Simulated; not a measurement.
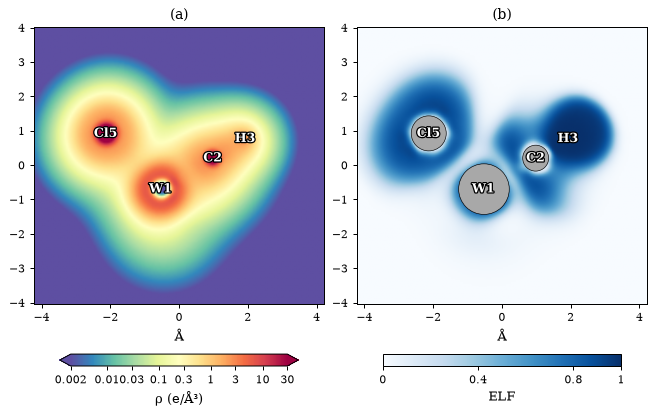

The picture shows: CHCl3W (W(CH)Cl3). (a) electron density; (b) ELF on the plane of atoms C2, W1 and Cl5. Grey discs cover the atomic cores in the ELF map.

Geometry: PBE-D4/def2-SVP; core potentials replace the inner electrons of W.

Theory: RKS PBE0-D4/def2-TZVP.

```xyz
6

W    -0.0067   -0.0033   -0.4954
C     0.0171    0.0082    1.2573
H     0.0322    0.0155    2.3577
Cl    2.2019   -0.0017   -1.0701
Cl   -1.1268    1.9098   -1.0373
Cl   -1.1177   -1.9286   -1.0123
```

**Describe what can be read from this map.**

- Atoms in the plane: W, C, H and Cl.
- C–W (1.75 Å): ρ at the midpoint is about 1.7 e/Å³; the ELF peaks at about 0.65 in the valence shell of C, 0.6 Å from its nucleus, and is about 0.40 at the midpoint.
- W–Cl (2.28 Å): ρ at the midpoint is about 0.74 e/Å³; the ELF peaks at about 0.85 in the valence shell of Cl, 0.8 Å from its nucleus, and is about 0.45 at the midpoint.
- C–H (1.10 Å): ρ at the midpoint is about 2 e/Å³; the ELF climbs to about 1 towards the hydrogen, as it does in any bond to H; an ordinary covalent bond to hydrogen.

Cost: the PBE0-D4/def2-TZVP single point behind this (6 atoms in its input) took 3.3 s on 4 threads of Arm Neoverse V2. Launch command: `dft run in.yaml --threads 4 --pin off --events-out ev --progress --plain --max-ram 3916MiB`. The host was shared, so the time is rough. The program was a development build.
